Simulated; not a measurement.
# States layer by layer in WGe₂N₄ bilayer

The density of states of WGe₂N₄ bilayer, projected onto the atoms of each layer (PBE-D3(BJ), 18 × 18 k-points in the plane). Symbols along the top name the layers, the dashed line is the valence edge. The brightest or darkest 1 % of values share one colour.

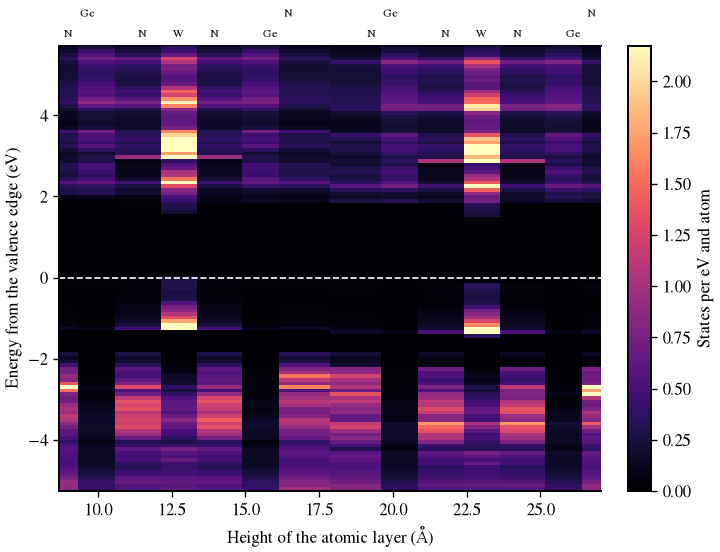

On this mesh of k-points the gap is 1.44 eV, and no layer has states in it. In the top 1 eV of the valence band the W layer at 12.7 Å has the most states per atom (0.54 per eV), in the lowest 1 eV of the conduction band the W layer at 23.0 Å (0.83). Spin–orbit coupling is left out. Whether such a sheet can be made isn't tested here.

Values given without a source come from calculations.

Cost of the run (SCF, bands and DOS, PBE-D3(BJ), Ge2WN4, 14 atoms, k-mesh 18×18×1, cutoff 420 eV): 28 s of wall time on 8 threads of Intel Xeon Platinum 8581C at 2.10GHz (Emerald Rapids), shared host.
